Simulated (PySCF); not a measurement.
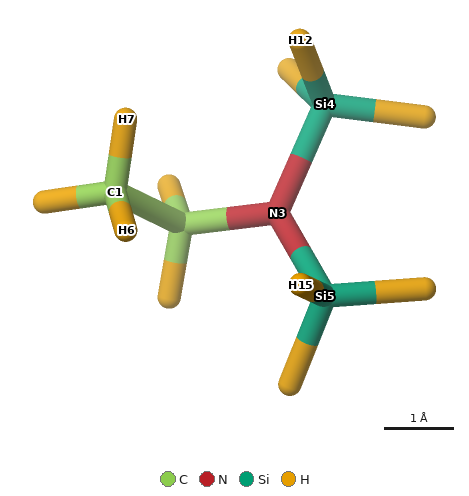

The input geometry (stick view, seen at a tilt; atoms are numbered from 1 in the order of the input).

## NMR shielding calculation of C₂H₁₁NSi₂

C₂H₁₁NSi₂, SMILES CCN([SiH3])[SiH3], computed with GIAO PBE0/pcSseg-1 NMR shielding, non-relativistic, gas phase (PySCF 2.14.0).

The geometry comes from this level: GFN2-xTB, NEB image 0 of 0 to 8. It belongs to a series of runs on one base structure; here: NEB image 0 of 0 to 8. Figures and captions count atoms from 1; the log counts them from 0 in places.

Input:
```
{"job": {"kind": "nmr", "xc": "PBE0", "basis": "pcSseg-1", "pop": false}, "charge": 0, "multiplicity": 1}
C      1.769200     0.518400     0.245100
C      1.003200    -0.742900    -0.139100
N     -0.435600    -0.562200    -0.131100
Si    -1.240100    -0.663500     1.403900
Si    -1.151900     0.175200    -1.529900
H      1.538800     1.321100    -0.451500
H      1.487300     0.835200     1.246400
H      2.840200     0.329900     0.223700
H      1.313700    -1.058800    -1.139700
H      1.261600    -1.544600     0.559400
H     -2.645000    -0.934200     1.121200
H     -1.120300     0.570000     2.196200
H     -0.598300    -1.763200     2.128100
H     -2.565500    -0.183100    -1.511300
H     -1.009700     1.639300    -1.543600
H     -0.455100    -0.387500    -2.689200
```

The first line tells a small driver script what to run in PySCF; the rest is the geometry in Å.

Launch command:
```bash
OMP_NUM_THREADS=1 python <driver script> task.json out
```

What the program printed:
```
coarse grid: 13304 points
cycle   1  E = -716.0634330816  dE =  1.858e-01  |g| = 4.245e-01  |ddm| = 3.404e+00
cycle   2  E = -716.0224686564  dE =  4.096e-02  |g| = 6.005e-01  |ddm| = 9.546e-01
cycle   3  E = -716.1037950645  dE = -8.133e-02  |g| = 7.784e-02  |ddm| = 6.363e-01
cycle   4  E = -716.1049709212  dE = -1.176e-03  |g| = 2.517e-02  |ddm| = 7.976e-02
cycle   5  E = -716.1051189574  dE = -1.480e-04  |g| = 4.960e-03  |ddm| = 2.305e-02
cycle   6  E = -716.1051238527  dE = -4.895e-06  |g| = 8.617e-04  |ddm| = 4.971e-03
final grid: 116352 points
cycle   7  E = -716.1317866716  dE = -2.495e-05  |g| = 7.602e-03  |ddm| = 2.313e-02
cycle   8  E = -716.1317756011  dE =  1.107e-05  |g| = 1.020e-02  |ddm| = 1.588e-02
cycle   9  E = -716.1318007151  dE = -2.511e-05  |g| = 1.167e-03  |ddm| = 9.582e-03
cycle  10  E = -716.1318009899  dE = -2.747e-07  |g| = 2.357e-04  |ddm| = 1.038e-03
cycle  11  E = -716.1318010014  dE = -1.154e-08  |g| = 3.391e-05  |ddm| = 2.125e-04
cycle  12  E = -716.1318010016  dE = -2.369e-10  |g| = 1.259e-05  |ddm| = 5.485e-05
```

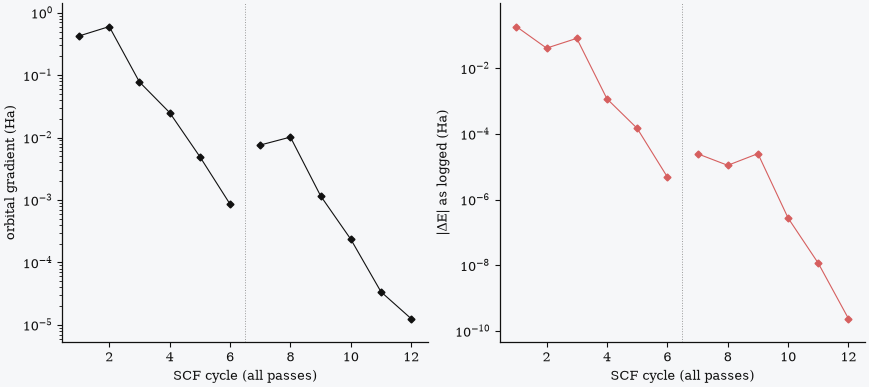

Convergence of the self-consistent field: orbital gradient and size of the energy change against the SCF cycle. The dotted line marks the change from a coarse to the final integration grid. The first 6 cycles use a coarse grid, the final grid takes over at cycle 7, and the field converges after 12 cycles in all.

```
converged SCF energy = -716.1318010016

GIAO shielding tensors (ppm)
atom      isotropic    diamagn.    paramagn.     s11        s22        s33       span
  0 C      168.314     249.392     -81.078    154.582    167.075    183.286     28.704
  1 C      135.280     243.351    -108.071    114.740    121.816    169.286     54.545
  2 N      249.579     328.794     -79.216    226.275    247.357    275.105     48.831
  3 Si     395.052     880.990    -485.937    337.192    368.933    479.032    141.840
  4 Si     395.142     881.023    -485.881    337.403    368.969    479.052    141.649
  5 H       30.437      31.258      -0.821     26.107     29.889     35.315      9.207
  6 H       30.437      31.223      -0.786     26.104     29.893     35.313      9.209
  7 H       30.729      29.388       1.340     26.802     27.412     37.973     11.171
  8 H       28.568      31.099      -2.531     23.654     28.289     33.762     10.108
  9 H       28.568      31.091      -2.523     23.656     28.289     33.758     10.102
 10 H       26.959      30.236      -3.277     23.319     25.618     31.941      8.622
 11 H       26.802      30.146      -3.344     23.055     24.942     32.411      9.356
 12 H       27.119      30.154      -3.035     24.017     25.178     32.163      8.145
 13 H       26.960      30.291      -3.331     23.319     25.620     31.941      8.621
 14 H       26.801      30.190      -3.389     23.053     24.936     32.412      9.359
 15 H       27.117      30.202      -3.085     24.013     25.175     32.163      8.150
```

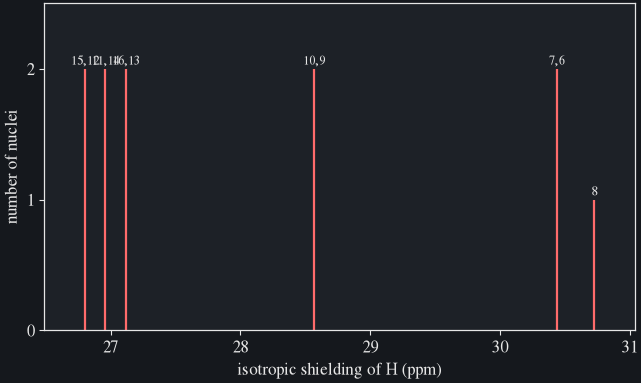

Isotropic shieldings of the hydrogen nuclei in this fixed geometry, labelled by atom number; shielding grows to the right, so chemical shift grows to the left. The least shielded is H15 (26.8 ppm), the most shielded H8 (30.7 ppm).

Results in brief:

- outcome: converged
- total energy: −716.131801 hartree
- HOMO: −6.89 eV
- LUMO: 0.32 eV
- dipole moment: 0.75 D
- isotropic shielding, C: 135.3 to 168.3 ppm
- isotropic shielding, N: 249.6 ppm
- isotropic shielding, Si: 395.1 to 395.1 ppm
- isotropic shielding, H: 26.8 to 30.7 ppm
- hardware: 1 CPU thread, shared host
- wall time: 44 s
- peak memory: 0.73 GiB

Hardware: one thread of AMD EPYC. The machine was shared with other jobs.
